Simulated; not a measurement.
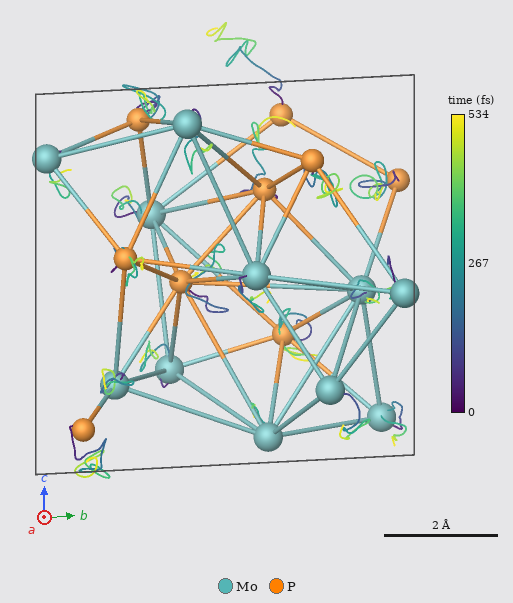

First-principles dynamics of an amorphous cell of composition Mo11P9 (20 atoms in the cell), 534 fs long. It starts from the last geometry of an earlier run, with fresh velocities. Lines trace each atom's path, coloured by time; spheres stand at the starting positions. Seen along the a axis in the simulation cell.

All numbers below come from DFT PBE, scalar-relativistic, plane waves, PAW. Settings: plane-wave cutoff 420 eV; k-point mesh 1 × 1 × 1; Fermi-Dirac smearing 0.178 eV; volume 0.96 times that of the reference cell; set temperature 2070 K; time step 3 fs.

**What do the traces tell about the motion?**

Root-mean-square distances from the starting positions over the second half, with the common drift of all atoms taken out: P 1.02 Å, Mo 0.62 Å. Against the typical shortest distance between atoms in the first frame, about 2.2 Å these are large excursions, but over 534 fs one can't yet tell strong vibration from the start of diffusion. 2 of the 20 free atoms end more than three quarters of that spacing from the start. Bond changes: 8 P–P bonds break between 105 fs and 504 fs; 3 P–P bonds form between 237 fs and 450 fs; one P–P contact opens and closes in turn.

Limits of the set-up: the periodic images lie only 6.1 Å apart, so the values are limited by the cell's size.

Cost: 7.7 min on 2 threads of Intel(R) Xeon(R) Processor @ 2.70GHz (shared host), peak memory 0.53 GiB.
